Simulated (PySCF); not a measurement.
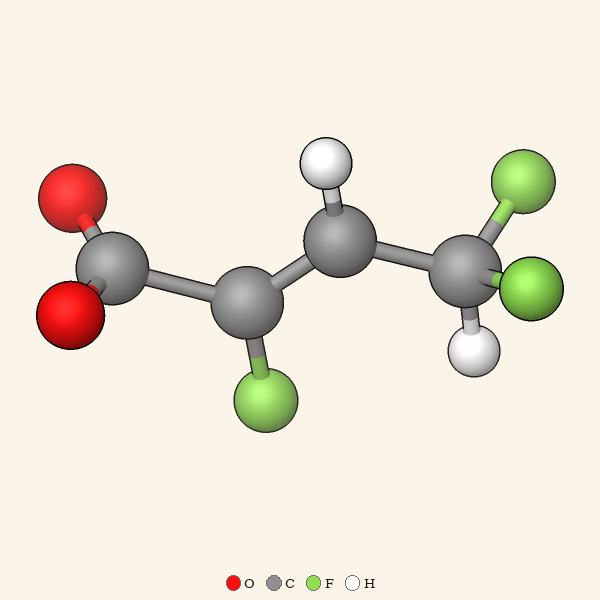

Rendered structure (ball-and-stick style).

Charge −1, singlet. Geometry: an image of a reaction path computed with GFN2-xTB, not a minimum.

**Which formula does it have?**

C4H2F3O2(-), 11 atoms: 4 carbon, 2 hydrogen, 3 fluorine and 2 oxygen.

**Name some functional groups or characteristic bonds that it holds.**

Among them: alkene, C–F bond.

**Count the bonded pairs by element.**

3 C–C, 3 C–F, 2 C–O, 2 C–H.

**Describe its rings.**

It has no ring.

**Give a SMILES string for it.**

O=C([O-])/C(F)=C/C(F)F

Run time: the PBE0/pcSseg-1 NMR shielding run behind this (11 atoms in its input) took 32 s (wall time) on one thread of Arm Neoverse N1, with a peak memory of 0.75 GiB. The host was shared with other jobs, which can slow a run.
